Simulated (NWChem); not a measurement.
## Excited-state calculation of BH4O (charge −1) (part 1 of 3)

The run: excited-state calculation of BH4O, charge −1, SMILES [BH3-]O. Method and program: CC2/cc-pVDZ-DK, RHF, DKH2 (NWChem 7.3.0).

The geometry comes from this level: GFN2-xTB.

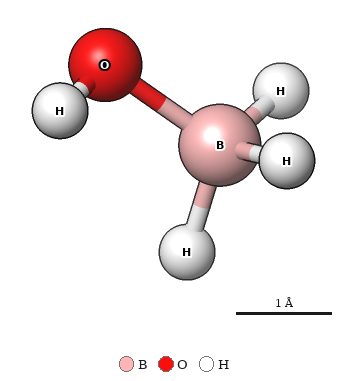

**Figure 1.** The structure (ball-and-stick view, seen at a tilt).

Key numbers

- outcome: converged
- total energy: −102.248969 hartree
- SCF energy: −101.932043 hartree
- correlation energy: −0.316926 hartree
- basis functions: 48
- HOMO of the SCF reference: −3.87 eV
- LUMO of the SCF reference: 10.90 eV
- hardware: 1 thread of Intel Xeon @ 2.50GHz (Skylake/Cascade Lake), 16 GiB of memory available, shared host
- wall time: 23 s
- peak memory: 0.21 GiB

The record of the run, not the program, notes: roots carry no spin label and some may be missed.

Input file
```
start mol
title "BH4O"
memory stack 880 mb heap 220 mb global 1100 mb
charge -1

geometry noautoz
  B    -0.074670   -0.173680   -0.316420
  O    -0.013550    1.016190    0.603980
  H     1.062740   -0.650510   -0.499740
  H    -0.542300    0.195170   -1.379270
  H    -0.789000   -1.072510    0.169030
  H     0.356770    0.685330    1.422430
end

basis "ao basis" spherical bse
  * library cc-pVDZ-DK
end

relativistic
  douglas-kroll dkh
end

scf
  singlet
  rhf
  maxiter 60
  direct
end

tce
  scf
  cc2
  freeze core 2
  maxiter 100
  nroots 3
end

task tce energy
```

Command:
```bash
nwchem mol.nw > mol.out
```

Output
```
Northwest Computational Chemistry Package (NWChem) 7.3.0
             --------------------------------------------------------

           Job information
           ---------------

    nwchem branch   = 7.3.0
    use scalapack   = T
    input           = mol.nw
    prefix          = mol.
    data base       = ./mol.db
    status          = startup
    nproc           =        1

           Memory information
           ------------------

    heap     =     28835836 doubles =      220.0 Mbytes
    stack    =    115343361 doubles =      880.0 Mbytes
    global   =    144179200 doubles =     1100.0 Mbytes (distinct from heap & stack)
    total    =    288358397 doubles =     2200.0 Mbytes
    verify   = yes
    hardfail = no

           Directory information
           ---------------------

  0 permanent = .
  0 scratch   = .

                                NWChem Input Module
                                -------------------

                                       BH4O
                                       ----

 Scaling coordinates for geometry "geometry" by  1.889725989
 (inverse scale =  0.529177249)

 CS  symmetry detected

                             Geometry "geometry" -> ""
                             -------------------------

 Output coordinates in angstroms (scale by  1.889725989 to convert to a.u.)

  No.       Tag          Charge          X              Y              Z
 ---- ---------------- ---------- -------------- -------------- --------------
    1 B                    5.0000    -0.02151212     0.73947002     0.00000000
    2 O                    8.0000    -0.09019622    -0.76450635     0.00000000
    3 H                    1.0000     0.58520274     1.15489350     1.00676168
    4 H                    1.0000    -1.16157405     1.16916375     0.00000000
    5 H                    1.0000     0.58520274     1.15489350    -1.00676168
    6 H                    1.0000     0.82029888    -1.06025002     0.00000000

      Atomic Mass
      -----------

      B                 11.009310
      O                 15.994910
      H                  1.007825

 Effective nuclear repulsion energy (a.u.)      33.2722563500

            Nuclear Dipole moment (a.u.)
            ----------------------------
        X                 Y               Z
 ---------------- ---------------- ----------------
    -0.0000000000     0.0000000000     0.0000000000

      Symmetry information
      --------------------

 Group name             Cs
 Group number              2
 Group order               2
 No. of unique centers     5

      Symmetry unique atoms

     1    2    3    4    6

            XYZ format geometry
            -------------------
     6
 geometry
 B                    -0.02151212     0.73947002     0.00000000
 O                    -0.09019622    -0.76450635     0.00000000
 H                     0.58520274     1.15489350     1.00676168
 H                    -1.16157405     1.16916375     0.00000000
 H                     0.58520274     1.15489350    -1.00676168
 H                     0.82029888    -1.06025002     0.00000000

 ==============================================================================
                                internuclear distances
 ------------------------------------------------------------------------------
       center one      |      center two      | atomic units |  angstroms
 ------------------------------------------------------------------------------
    2 O                |   1 B                |     2.84507  |     1.50554
    3 H                |   1 B                |     2.35591  |     1.24670
    4 H                |   1 B                |     2.30235  |     1.21835
    5 H                |   1 B                |     2.35591  |     1.24670
    6 H                |   2 O                |     1.80908  |     0.95732
 ------------------------------------------------------------------------------
                         number of included internuclear distances:          5
 ==============================================================================

 ==============================================================================
                                 internuclear angles
 ------------------------------------------------------------------------------
        center 1       |       center 2       |       center 3       |  degrees
 ------------------------------------------------------------------------------
    2 O                |   1 B                |   3 H                |   110.80
    2 O                |   1 B                |   4 H                |   108.04
    2 O                |   1 B                |   5 H                |   110.80
    3 H                |   1 B                |   4 H                |   109.75
    3 H                |   1 B                |   5 H                |   107.71
    4 H                |   1 B                |   5 H                |   109.75
    1 B                |   2 O                |   6 H                |   105.38
 ------------------------------------------------------------------------------
                            number of included internuclear angles:          7
 ==============================================================================

 Summary of "ao basis" -> "" (spherical)
 ------------------------------------------------------------------------------
       Tag                 Description            Shells   Functions and Types
 ---------------- ------------------------------  ------  ---------------------
 *                         cc-pVDZ-DK                 on all atoms

Douglas-Kroll integrals are switched on !

Integrals for the no-pair equation with external-field projection operators
will be computed (Douglas-Kroll-Hess).

                      Basis "ao basis" -> "ao basis" (spherical)
                      -----
  [basis functions not shown]

 Summary of "ao basis" -> "ao basis" (spherical)
 ------------------------------------------------------------------------------
       Tag                 Description            Shells   Functions and Types
 ---------------- ------------------------------  ------  ---------------------
 B                         cc-pVDZ-DK                6       14   3s2p1d
 O                         cc-pVDZ-DK                6       14   3s2p1d
 H                         cc-pVDZ-DK                3        5   2s1p

                                 NWChem SCF Module
                                 -----------------

                                       BH4O

  ao basis        = "ao basis"
  functions       =    48
  atoms           =     6
  closed shells   =     9
  open shells     =     0
  charge          =  -1.00
  wavefunction    = RHF
  input vectors   = atomic
  output vectors  = ./mol.movecs
  use symmetry    = T
  symmetry adapt  = T

 Summary of "ao basis" -> "ao basis" (spherical)
 ------------------------------------------------------------------------------
       Tag                 Description            Shells   Functions and Types
 ---------------- ------------------------------  ------  ---------------------
 B                         cc-pVDZ-DK                6       14   3s2p1d
 O                         cc-pVDZ-DK                6       14   3s2p1d
 H                         cc-pVDZ-DK                3        5   2s1p

      Symmetry analysis of basis
      --------------------------

        a'         33
        a"         15

 Forming initial guess at       0.5s

      Superposition of Atomic Density Guess
      -------------------------------------

 Sum of atomic energies:        -101.28893945

 Renormalizing density from      17.00 to     18

      Non-variational initial energy
      ------------------------------

 Total energy =    -105.647017
 1-e energy   =    -214.952508
 2-e energy   =      76.033234
 HOMO         =       0.059037
 LUMO         =       0.387125

      Symmetry analysis of molecular orbitals - initial
      -------------------------------------------------

  Numbering of irreducible representations:

     1 a'          2 a"

  Orbital symmetries:

     1 a'          2 a'          3 a'          4 a'          5 a'
     6 a"          7 a'          8 a'          9 a"         10 a'
    11 a'         12 a'         13 a'         14 a"         15 a"
    16 a'         17 a'         18 a'         19 a"

 Starting SCF solution at       1.2s

 ----------------------------------------------
         Quadratically convergent ROHF

 Convergence threshold     :          1.000E-04
 Maximum no. of iterations :           60
 Final Fock-matrix accuracy:          1.000E-07
 ----------------------------------------------

              iter       energy          gnorm     gmax       time
             ----- ------------------- --------- --------- --------
                 1     -101.8390580988  1.23D+00  3.34D-01      1.8
                 2     -101.9244226160  3.10D-01  7.61D-02      3.0
                 3     -101.9319987422  2.14D-02  5.40D-03      4.0
                 4     -101.9320427499  1.35D-04  4.08D-05      5.2
                 5     -101.9320427523  9.66D-06  3.53D-06      6.2

       Final RHF  results
       ------------------

         Total SCF energy =   -101.932042752335
      One-electron energy =   -209.662393738867
      Two-electron energy =     74.458094636509
 Nuclear repulsion energy =     33.272256350022

        Time for solution =      5.1s

       Symmetry analysis of molecular orbitals - final
       -----------------------------------------------

  Numbering of irreducible representations:

     1 a'          2 a"

  Orbital symmetries:

     1 a'          2 a'          3 a'          4 a'          5 a'
     6 a"          7 a'          8 a'          9 a"         10 a'
    11 a'         12 a'         13 a"         14 a'         15 a'
    16 a"         17 a'         18 a'         19 a'

             Final eigenvalues
             -----------------

              1
    1  -20.2963
    2   -7.3273
    3   -1.0570
    4   -0.4632
    5   -0.3709
    6   -0.2760
    7   -0.2661
    8   -0.1741
    9   -0.1422
   10    0.4007
   11    0.4835
   12    0.5035
   13    0.5111
   14    0.5113
   15    0.6641
   16    0.6643
   17    0.8988
   18    0.9511
   19    0.9995

                       ROHF Final Molecular Orbital Analysis
                       -------------------------------------

 Vector    2  Occ=2.000000D+00  E=-7.327264D+00  Symmetry=a'
              MO Center= -2.1D-02,  7.4D-01, -1.1D-17, r^2= 4.0D-02
   Bfn.  Coefficient  Atom+Function         Bfn.  Coefficient  Atom+Function
  ----- ------------  ---------------      ----- ------------  ---------------
     1      1.002307  1 B  s

 Vector    3  Occ=2.000000D+00  E=-1.056983D+00  Symmetry=a'
              MO Center=  6.2D-02, -7.2D-01, -1.7D-16, r^2= 5.3D-01
   Bfn.  Coefficient  Atom+Function         Bfn.  Coefficient  Atom+Function
  ----- ------------  ---------------      ----- ------------  ---------------
    16      0.440004  2 O  s                 17      0.421817  2 O  s
    44      0.201342  6 H  s

 Vector    4  Occ=2.000000D+00  E=-4.631546D-01  Symmetry=a'
              MO Center= -3.8D-02,  1.5D-01,  1.3D-17, r^2= 1.8D+00
   Bfn.  Coefficient  Atom+Function         Bfn.  Coefficient  Atom+Function
  ----- ------------  ---------------      ----- ------------  ---------------
    19      0.294752  2 O  py                 2      0.271140  1 B  s
    44     -0.236044  6 H  s                 18     -0.178102  2 O  px
    34      0.171429  4 H  s                 22      0.168487  2 O  py

 Vector    5  Occ=2.000000D+00  E=-3.709272D-01  Symmetry=a'
              MO Center=  1.5D-01, -1.9D-01,  1.4D-17, r^2= 1.8D+00
   Bfn.  Coefficient  Atom+Function         Bfn.  Coefficient  Atom+Function
  ----- ------------  ---------------      ----- ------------  ---------------
    18      0.407682  2 O  px                44      0.294220  6 H  s
    17     -0.262485  2 O  s                 21      0.233170  2 O  px

 Vector    6  Occ=2.000000D+00  E=-2.759807D-01  Symmetry=a"
              MO Center=  4.1D-02, -2.3D-01, -1.3D-17, r^2= 1.6D+00
   Bfn.  Coefficient  Atom+Function         Bfn.  Coefficient  Atom+Function
  ----- ------------  ---------------      ----- ------------  ---------------
    20      0.498403  2 O  pz                23      0.378204  2 O  pz
     6      0.211812  1 B  pz

 Vector    7  Occ=2.000000D+00  E=-2.661143D-01  Symmetry=a'
              MO Center= -2.2D-01, -6.8D-02, -9.2D-16, r^2= 1.8D+00
   Bfn.  Coefficient  Atom+Function         Bfn.  Coefficient  Atom+Function
  ----- ------------  ---------------      ----- ------------  ---------------
    19      0.449362  2 O  py                22      0.315715  2 O  py
     5     -0.274834  1 B  py                34     -0.191728  4 H  s
    18      0.175244  2 O  px

 Vector    8  Occ=2.000000D+00  E=-1.741174D-01  Symmetry=a'
              MO Center= -3.0D-01,  8.3D-01,  4.9D-15, r^2= 2.1D+00
   Bfn.  Coefficient  Atom+Function         Bfn.  Coefficient  Atom+Function
  ----- ------------  ---------------      ----- ------------  ---------------
    34     -0.336989  4 H  s                 35     -0.328828  4 H  s
     4      0.320698  1 B  px                18     -0.187678  2 O  px
    30      0.182997  3 H  s                 40      0.182997  5 H  s
    29      0.181612  3 H  s                 39      0.181612  5 H  s

 Vector    9  Occ=2.000000D+00  E=-1.422251D-01  Symmetry=a"
              MO Center=  2.9D-01,  5.4D-01,  1.1D-15, r^2= 2.3D+00
   Bfn.  Coefficient  Atom+Function         Bfn.  Coefficient  Atom+Function
  ----- ------------  ---------------      ----- ------------  ---------------
    20      0.364826  2 O  pz                30     -0.339096  3 H  s
    40      0.339096  5 H  s                 23      0.316419  2 O  pz
    29     -0.277698  3 H  s                 39      0.277698  5 H  s
     6     -0.263928  1 B  pz

 Vector   10  Occ=0.000000D+00  E= 4.007405D-01  Symmetry=a'
              MO Center=  8.6D-01, -7.7D-01, -5.1D-17, r^2= 3.6D+00
   Bfn.  Coefficient  Atom+Function         Bfn.  Coefficient  Atom+Function
  ----- ------------  ---------------      ----- ------------  ---------------
     3      1.638941  1 B  s                 45     -1.307054  6 H  s
    17      0.769564  2 O  s                 30     -0.688833  3 H  s
    40     -0.688833  5 H  s                 35     -0.612845  4 H  s
     8      0.504447  1 B  py                21      0.377488  2 O  px
    18      0.173923  2 O  px                22     -0.171789  2 O  py

 Vector   11  Occ=0.000000D+00  E= 4.835009D-01  Symmetry=a'
              MO Center=  1.6D-01,  4.6D-01,  4.4D-16, r^2= 5.6D+00
   Bfn.  Coefficient  Atom+Function         Bfn.  Coefficient  Atom+Function
  ----- ------------  ---------------      ----- ------------  ---------------
     3      2.282101  1 B  s                 30     -1.579489  3 H  s
    40     -1.579489  5 H  s                  8      1.533175  1 B  py
    45      1.110905  6 H  s                 35     -0.866511  4 H  s
     7      0.537244  1 B  px                21     -0.365008  2 O  px
    22      0.233533  2 O  py

 Vector   12  Occ=0.000000D+00  E= 5.035306D-01  Symmetry=a'
              MO Center=  4.4D-01,  1.2D+00, -9.1D-17, r^2= 4.5D+00
   Bfn.  Coefficient  Atom+Function         Bfn.  Coefficient  Atom+Function
  ----- ------------  ---------------      ----- ------------  ---------------
     7      2.017924  1 B  px                 3      1.544338  1 B  s
    35      1.550167  4 H  s                 30     -1.405236  3 H  s
    40     -1.405236  5 H  s                 45     -1.058111  6 H  s
     8     -1.026407  1 B  py                22     -0.399110  2 O  py
    17     -0.338876  2 O  s                  4      0.154477  1 B  px

 Vector   13  Occ=0.000000D+00  E= 5.111206D-01  Symmetry=a"
              MO Center= -2.3D-01,  7.9D-01,  4.8D-15, r^2= 4.7D+00
   Bfn.  Coefficient  Atom+Function         Bfn.  Coefficient  Atom+Function
  ----- ------------  ---------------      ----- ------------  ---------------
     9      2.385848  1 B  pz                30     -2.037943  3 H  s
    40      2.037943  5 H  s                 23     -0.334083  2 O  pz
     6      0.177074  1 B  pz
```
